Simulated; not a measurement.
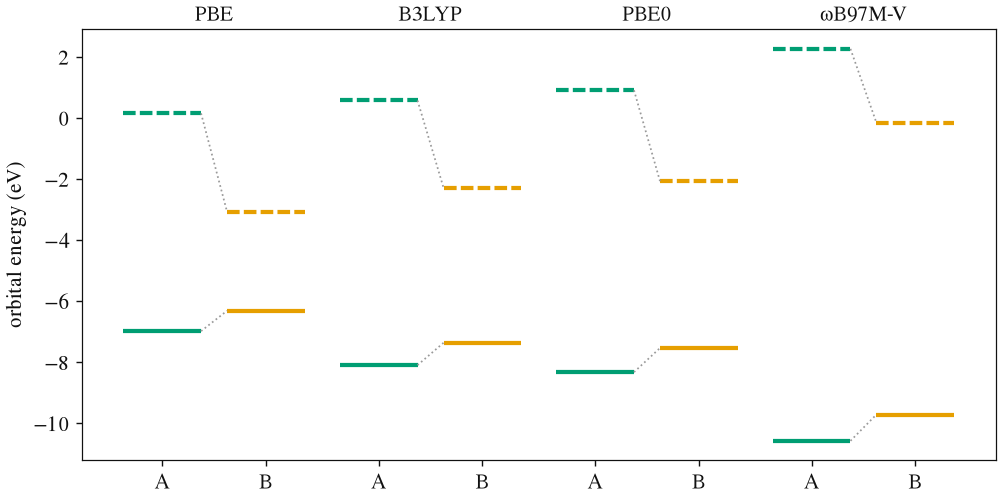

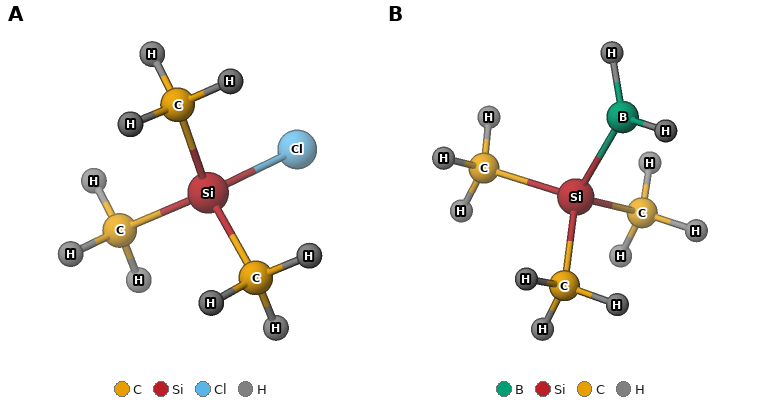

One change: A, C₃H₉ClSi (SMILES C[Si](C)(C)Cl), becomes B, C₃H₁₁BSi (SMILES B[Si](C)(C)C). Cl on Si is replaced by BH₂. HOMO (solid) and LUMO (dashed) computed in def2-TZVPP at PBE0-D4/def2-TZVP geometries, both minima by their frequencies, gas phase. Empty levels above zero depend strongly on the basis.

> What does the change do to HOMO and LUMO?

PBE: the HOMO rises by 0.67 eV, the LUMO falls by 3.22 eV, and the separation goes from 7.13 to 3.24 eV. B3LYP: the HOMO rises by 0.73 eV, the LUMO falls by 2.86 eV, and the separation goes from 8.67 to 5.08 eV. PBE0: the HOMO rises by 0.79 eV, the LUMO falls by 2.98 eV, and the separation goes from 9.23 to 5.47 eV. ωB97M-V: the HOMO rises by 0.86 eV, the LUMO falls by 2.42 eV, and the separation goes from 12.84 to 9.55 eV.

> Do the functionals agree on the effect?

They agree on the direction for both levels; the HOMO shift lies between 0.67 and 0.86 eV and the LUMO shift between −3.22 and −2.42 eV, while the separations themselves differ by up to 6.3 eV between functionals.
